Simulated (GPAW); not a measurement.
# Deformation density of Mg₂Ge

Mg₂Ge in the cubic space group Fm3̄m; a = 6.418 Å. The map shows the electron density less that of free, spherical, neutral atoms set at the same places, in a plane through a Ge atom and its nearest Mg neighbour. It comes from a PBE density from GPAW (a 450 eV cutoff and 6 × 6 × 6 k-points). The cell and the atoms were relaxed with PBE first. Orange marks more electrons than in the free atoms, purple fewer; grey discs hide the 0.65 Å about each nucleus in or near the plane.

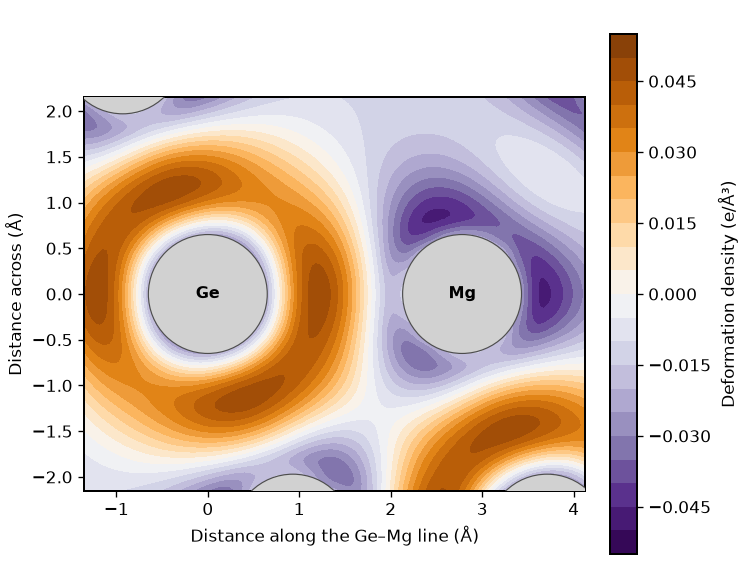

Ge and Mg are 2.78 Å apart, and the deformation density between them is highest about halfway, at 0.051 e/Å³. Summed over the region nearest to each atom, the charges are Ge −0.46 e and Mg +0.23 e (positive: electrons lost). In the whole cell, more than half an ångström from the nuclei, the deformation density runs from −0.051 to 0.051 e/Å³.

Values given without a source come from calculations.

Measured cost: 6.3 s on 4 MPI ranks of Arm Neoverse V1, shared host (GPAW, SCF and density, PBE, Mg2Ge, 3 atoms, k-mesh 6×6×6, cutoff 450 eV).
